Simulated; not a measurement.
**SiF2 (SMILES F[Si]F) at r2SCAN0/STO-3G**

What is the electronic atomisation energy of SiF2 at r2SCAN0/STO-3G? 

The results are computed with an electronic-structure code.

41 further runs of the same task are left out: 3 that didn't finish, 38 set aside as unsound or not needed.

## (1) The molecule

SiF2 has 3 atoms, charge 0, and is taken as a singlet. SMILES: `F[Si]F`. The shape is that of a PBE0-D4/def2-TZVP optimisation.

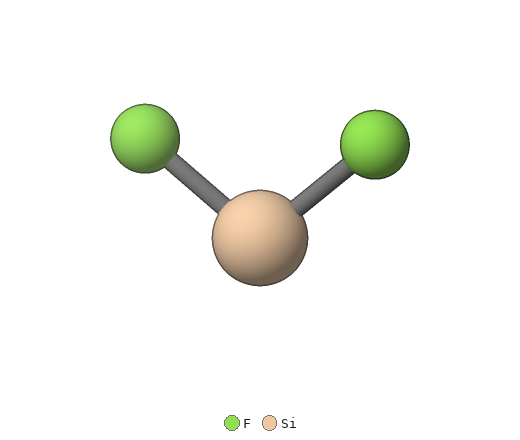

Viewed from a chosen angle; fluorine green, silicon light orange.

## (2) A single-point energy at r2SCAN0/STO-3G

File job.yaml:

```yaml
crystal:
  periodic: [false, false, false]
  atoms:
    - symbol: F
      position_ang: [0.166300, 1.246800, 0.229400]
    - symbol: Si
      position_ang: [-0.594900, -0.046400, -0.330100]
    - symbol: F
      position_ang: [0.428600, -1.200400, 0.100700]
basis:
  gaussian:
    orbitals: STO-3G
hamiltonian:
  xc: {name: r2SCAN0}
accuracy: high
```

Command:

```bash
$ dft run job.yaml --threads 1 --pin off --max-ram 2610MiB --events-out events.jsonl --progress --plain --runs-dir runs
```

The log of the run:

```text
Warning: RAYON_NUM_THREADS=1 ignored (pool sized by the plan → 1); use --threads N
Functional definition: r2SCAN0
  name "r2SCAN0"
  parameter a = 0.25
  parameter k0 = 0.174
  parameter k1 = 0.065
  parameter a1 = 4.9479
  exchange = (1 - a)*r2scan_x(k0 = k0, k1 = k1, a1 = a1) + a*exact_x
  correlation = r2scan_c
337 factors; integrals over basis functions are off by at most 2.4e-8 eV
mean field evaluation 1: about -13137.3172 eV, gradient 1.9e1 eV
mean field evaluation 2: about -13136.3863 eV, gradient 2.8e1 eV
mean field evaluation 4: about -13138.9851 eV, gradient 3.2e-2 eV
mean field evaluation 8: about -13138.9776 eV, gradient 8.0e-4 eV
mean field evaluation 16: about -13138.9776 eV, gradient 6.4e-8 eV
mean field -13138.97756968 eV, -482.8485197667 hartree, gradient 6.4e-8 eV, S^2 0.000000; 0 other end points of the search recorded, 0 dependent functions left out
reference -13138.97756987 eV, -482.8485197738 hartree; 16, 16 occupied and 3, 3 virtual orbitals, 337 factors
Total energy: -13138.97756987 eV, -482.8485197738 hartree
```

It took 2.1 s on 1 thread of Arm Neoverse V1, shared host; peak memory 0.13 GiB.

## (3) The F atom

File job.yaml:

```yaml
crystal:
  periodic: [false, false, false]
  atoms:
    - {symbol: F, position_ang: [0.000000, 0.000000, 0.000000]}
basis:
  gaussian: {orbitals: STO-3G}
magnetization: {spin_polarized: true, initial_magnetization: 1}
hamiltonian: {xc: {name: r2SCAN0}}
accuracy: high
```

Run the same way, it converges to -98.26148 Eh (log not shown).

## (4) The Si atom, same level

File in.yaml:

```yaml
crystal:
  periodic: [false, false, false]
  atoms:
    - {symbol: Si, position_ang: [0.000000, 0.000000, 0.000000]}
basis:
  gaussian:
    orbitals: STO-3G
hamiltonian:
  xc: {name: r2SCAN0}
magnetization:
  spin_polarized: true
  initial_magnetization: 2
accuracy: high
```

Run the same way, it converges to -285.92557 Eh (log not shown).

## (5) Results

At r2SCAN0/STO-3G:

| quantity | value |
| --- | --- |
| molecule: total energy | -482.84852 Eh |
| F atom: total energy | -98.26148 Eh |
| F atom: ⟨S²⟩ | 0.750 |
| Si atom: total energy | -285.92557 Eh |
| Si atom: ⟨S²⟩ | 2.000 |
| electronic atomisation energy | 10.885 eV |

Taking the molecule apart into free atoms costs 10.88 eV (1050 kJ/mol), before zero-point energy and without spin-orbit coupling. In a minimal basis such a difference can be off by several eV, whatever the method.
